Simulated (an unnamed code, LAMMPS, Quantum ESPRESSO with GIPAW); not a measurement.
# Al14Sr4O25: predicting 27Al, 17O and 87Sr parameters site by site

The model is an aluminate glass of 43 atoms, Al14Sr4O25, relaxed by DFT.

```
Al Sr O
1.0
     8.26121    0.09309    0.31443
     0.09309    8.41934   -0.49926
     0.31443   -0.49926    8.34055
Al Sr O
14 4 25
Direct
  0.16604 0.25605 0.37058
  0.71458 0.18125 0.10611
  0.49229 0.08814 0.40676
  0.75899 0.91836 0.56099
  0.37281 0.44527 0.58671
  0.42788 0.76711 0.58368
  0.56348 0.94477 0.89592
  0.95555 0.36665 0.13465
  0.00714 0.46065 0.77696
  0.90087 0.81495 0.85423
  0.13858 0.06098 0.00033
  0.03448 0.13288 0.66959
  0.66615 0.24286 0.72803
  0.26783 0.74871 0.93332
  0.11195 0.81011 0.31045
  0.34100 0.36469 0.98089
  0.77649 0.50826 0.48822
  0.58988 0.72185 0.20300
  0.71741 0.83861 0.97356
  0.90979 0.63227 0.73230
  0.65651 0.10803 0.54581
  0.39527 0.90200 0.43890
  0.30084 0.67522 0.72602
  0.81646 0.77790 0.39776
  0.37671 0.26811 0.43001
  0.52259 0.39404 0.71998
  0.61676 0.15484 0.91070
  0.04776 0.46635 0.98023
  0.21892 0.18076 0.16141
  0.59997 0.05895 0.21916
  0.16591 0.39284 0.63183
  0.90618 0.96039 0.70668
  0.47852 0.58293 0.46403
  0.06789 0.84993 0.98270
  0.07189 0.09379 0.45866
  0.17331 0.13872 0.81564
  0.59202 0.85145 0.68770
  0.73526 0.39216 0.17230
  0.87334 0.29670 0.71668
  0.92832 0.15358 0.06628
  0.36032 0.93571 0.95849
  0.03346 0.41756 0.32605
  0.32899 0.64736 0.08900
```

Atoms are numbered through the whole cell, in this order.

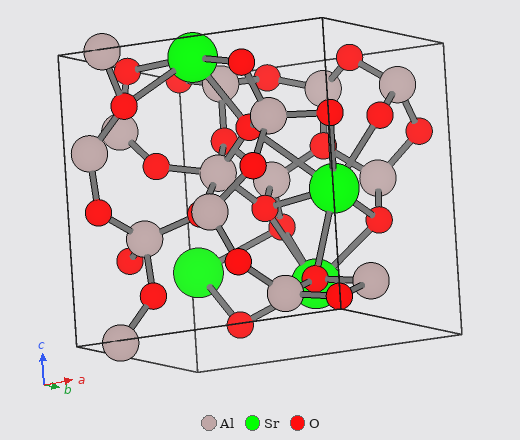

The relaxed model (aluminium light grey, strontium green, oxygen red). Some periodic images of atoms are drawn too.

| atom | surroundings | further | mean bond (Å) | bridge angle (°) |
| --- | --- | --- | --- | --- |
| Al1 | Al[4] | next 5 Al (an anion bridges three) | 1.817 | 121 |
| Al2 | Al[4] | next 5 Al (an anion bridges three) (a shared edge) | 1.798 | 112 |
| Al3 | Al[4] | next 6 Al (an anion bridges three) | 1.790 | 132 |
| Al4 | Al[4] | next 6 Al (an anion bridges three) | 1.790 | - |
| Al5 | Al[5] | next 6 Al (an anion bridges three) (a shared edge) | 1.898 | 125 |
| Al6 | Al[4] | next 5 Al (an anion bridges three) (a shared edge) | 1.781 | 115 |
| Al7 | Al[4] | next 7 Al (an anion bridges three) | 1.781 | 116 |
| Al8 | Al[4] | next 4 Al (an anion bridges three) (a shared edge) | 1.802 | 110 |
| Al9 | Al[4] | next 5 Al (an anion bridges three) | 1.770 | 130 |
| Al10 | Al[4] | next 6 Al (an anion bridges three) | 1.787 | 120 |
| Al11 | Al[5] | next 7 Al (an anion bridges three) (a shared edge) | 1.877 | 132 |
| Al12 | Al[4] | next 6 Al (an anion bridges three) | 1.810 | 118 |
| Al13 | Al[4] | next 7 Al (an anion bridges three) | 1.778 | 138 |
| Al14 | Al[4] | next 5 Al (an anion bridges three) (a shared edge) | 1.778 | - |
| Sr15 | Sr[5] | - | 2.677 | - |
| Sr16 | Sr[6] | - | 2.599 | - |
| Sr17 | Sr[7] | - | 2.676 | - |
| Sr18 | Sr[7] | - | 2.682 | - |
| O19 | bridging Al-O-Al | near 1 Sr | 1.748 | 116 |
| O20 | bridging Al-O-Al | near 1 Sr | 1.738 | 125 |
| O21 | O on 3 (AlAlAl) | - | 1.822 | - |
| O22 | bridging Al-O-Al | near 2 Sr | 1.802 | 130 |
| O23 | O on 3 (AlAlAl) | - | 1.914 | - |
| O24 | non-bridging Al-O | near 3 Sr | 1.729 | - |
| O25 | O on 3 (AlAlAl) | - | 1.825 | - |
| O26 | bridging Al-O-Al | near 2 Sr | 1.771 | 138 |
| O27 | O on 3 (AlAlAl) | near 1 Sr | 1.832 | - |
| O28 | bridging Al-O-Al | near 1 Sr | 1.755 | 130 |
| O29 | bridging Al-O-Al | near 1 Sr | 1.786 | 140 |
| O30 | bridging Al-O-Al | near 1 Sr | 1.731 | 134 |
| O31 | bridging Al-O-Al | - | 1.779 | 136 |
| O32 | O on 3 (AlAlAl) | - | 1.832 | - |
| O33 | bridging Al-O-Al | near 2 Sr | 1.801 | 100 |
| O34 | O on 3 (AlAlAl) | near 1 Sr | 1.846 | - |
| O35 | bridging Al-O-Al | near 1 Sr | 1.776 | 113 |
| O36 | bridging Al-O-Al | near 1 Sr | 1.745 | 124 |
| O37 | O on 3 (AlAlAl) | - | 1.806 | - |
| O38 | bridging Al-O-Al | near 2 Sr | 1.822 | 89 |
| O39 | O on 3 (AlAlAl) | near 1 Sr | 1.834 | - |
| O40 | O on 3 (AlAlAl) | - | 1.843 | - |
| O41 | O on 3 (AlAlAl) | - | 1.858 | - |
| O42 | bridging Al-O-Al | near 1 Sr | 1.800 | 110 |
| O43 | non-bridging Al-O | near 3 Sr | 1.739 | - |

**Question.** What NMR parameters does DFT with PBE give for these sites (GIPAW shieldings, PAW field gradients)?

To turn shieldings into shifts, lines fitted to measured solids are used. 27Al: δ = (560.1 − σ) / 0.902, zero at aqueous Al3+, fitted to 7 measured sites in Al2O3, Al2PO4(OH)3, Al2SiO5, AlOOH, AlPO4 and Na2Al2B2O7, with a scatter of 4.0 ppm (standard error over the points kept). Those crystals were relaxed in atoms and cell by the unnamed code on the PAW set used for this model (soft_1). The σ that goes into the line is σ_iso plus the shape term of a spherical sample, 8.1 ppm here. Of the shifts, some of 27Al (fitted from 12.6 to 70.3 ppm) lie beyond the fitted range, where the error can exceed the scatter.

σ_iso holds no macroscopic shape term. C_Q is for 27Al, 17O and 87Sr.

| atom | σ_iso (ppm) | span (ppm) | δ_iso (ppm) | C_Q (MHz) | η_Q |
| --- | --- | --- | --- | --- | --- |
| Al1 | 498.0 | 73.6 | 59.8 | 6.53 | 0.79 |
| Al2 | 481.6 | 81.0 | 78.0 | -12.78 | 0.22 |
| Al3 | 484.1 | 55.9 | 75.3 | 8.97 | 0.32 |
| Al4 | 473.6 | 101.2 | 86.9 | -11.93 | 0.59 |
| Al5 | 505.4 | 86.2 | 51.6 | -9.95 | 0.60 |
| Al6 | 473.6 | 33.7 | 86.9 | 9.25 | 0.74 |
| Al7 | 479.1 | 79.1 | 80.8 | -11.83 | 0.23 |
| Al8 | 474.5 | 68.7 | 85.9 | 9.66 | 0.28 |
| Al9 | 475.9 | 64.1 | 84.4 | 10.67 | 0.04 |
| Al10 | 482.3 | 49.7 | 77.2 | 7.03 | 0.84 |
| Al11 | 502.3 | 125.0 | 55.1 | 9.72 | 0.86 |
| Al12 | 490.5 | 126.2 | 68.1 | -15.59 | 0.41 |
| Al13 | 480.2 | 41.2 | 79.5 | -5.88 | 0.71 |
| Al14 | 470.4 | 87.4 | 90.4 | -9.56 | 0.90 |
| Sr15 | 2975 | 256 | - | 81.0 | 0.59 |
| Sr16 | 2819 | 287 | - | 66.5 | 0.40 |
| Sr17 | 2848 | 128 | - | 39.6 | 0.82 |
| Sr18 | 2870 | 219 | - | 68.7 | 0.31 |
| O19 | 154.8 | - | - | 2.88 | 0.77 |
| O20 | 178.4 | - | - | 2.33 | 0.67 |
| O21 | 192.0 | - | - | 3.42 | 0.21 |
| O22 | 161.8 | - | - | -2.87 | 0.26 |
| O23 | 177.5 | - | - | 2.74 | 0.81 |
| O24 | 84.2 | - | - | -1.64 | 0.57 |
| O25 | 191.3 | - | - | 3.78 | 0.37 |
| O26 | 177.8 | - | - | -2.76 | 0.53 |
| O27 | 207.0 | - | - | 2.90 | 0.34 |
| O28 | 179.9 | - | - | -2.82 | 0.36 |
| O29 | 100.2 | - | - | 2.73 | 0.69 |
| O30 | 185.7 | - | - | -2.87 | 0.53 |
| O31 | 155.7 | - | - | 2.73 | 0.55 |
| O32 | 196.8 | - | - | 3.07 | 0.34 |
| O33 | 139.2 | - | - | -1.72 | 0.71 |
| O34 | 193.4 | - | - | 2.16 | 0.57 |
| O35 | 172.4 | - | - | 2.08 | 0.58 |
| O36 | 179.5 | - | - | -2.47 | 0.65 |
| O37 | 185.1 | - | - | 3.47 | 0.21 |
| O38 | 182.9 | - | - | -1.82 | 0.69 |
| O39 | 202.0 | - | - | 2.86 | 0.64 |
| O40 | 174.9 | - | - | 2.72 | 0.54 |
| O41 | 172.8 | - | - | 2.74 | 0.98 |
| O42 | 155.0 | - | - | -2.13 | 0.72 |
| O43 | 50.3 | - | - | 2.02 | 0.61 |

Higher coordination shields Al: the mean shift drops by 26 ppm for each further neighbour. Non-bridging oxygens have smaller couplings than bridging ones (mean P_Q 1.9 against 2.6 MHz), as their bonds to the modifiers are more ionic. A cell this small, quenched at 20 K/ps, samples local units but gives no reliable shares of them. Strain and the lack of motion tend to raise the couplings of tetrahedral and modifier sites above measured ones. Non-bridging oxygen on aluminium is rare in real glasses unless modifiers are in large excess, and a fast quench makes more of it. In tests on four oxide crystals this set-up gave field gradients 4 to 9 % above those of a second PAW code at oxygen, and 6 % below at Al in corundum. Semilocal functionals place the empty d states of Sr too low, which deshields neighbouring O and F too much. The response used a single k-point, (¼, ¼, ¼). In tests on three oxide cells of about 25 atoms that left errors of 1 to 3.5 ppm on Si and Al, under 1 ppm on B, Li and H and 5 to 12 ppm on O (r.m.s., against a shifted 2×2×2 mesh); other nuclei were not tested. Spans missed by up to 10 ppm on Si and Al and by tens of ppm on O, so none are given for anions.

Wall times in the study that this comes from, which may hold more runs than are used here (PBE, Sr4Al14O25, 43 atoms), on shared hosts:

| program | run | k-mesh | cutoff | hardware | wall time |
| --- | --- | --- | --- | --- | --- |
| unnamed code | SCF and fields at the nuclei | 2×2×2 | 420 eV | 4 threads of Arm Neoverse V1 | 27 s |

Each time is that of one step. Some steps read the files of earlier runs, which need not all be listed here.

[Logs are printed without paths, hosts, clocks, repeated set-up lines and the standing remarks that a program may print on its own settings, such as how far it seeks lower states.]

[Hosts, paths, dates, database ids (printed as entryN), source tags and the programs' standing remarks are cut or masked in the printed files.]

[Where a shifted k mesh is named, it is that of the shielding runs; field gradients and relaxations by the unnamed code can have run on the unshifted mesh.]

[This study's Quantum ESPRESSO runs used a patched development version (8.0dev).]
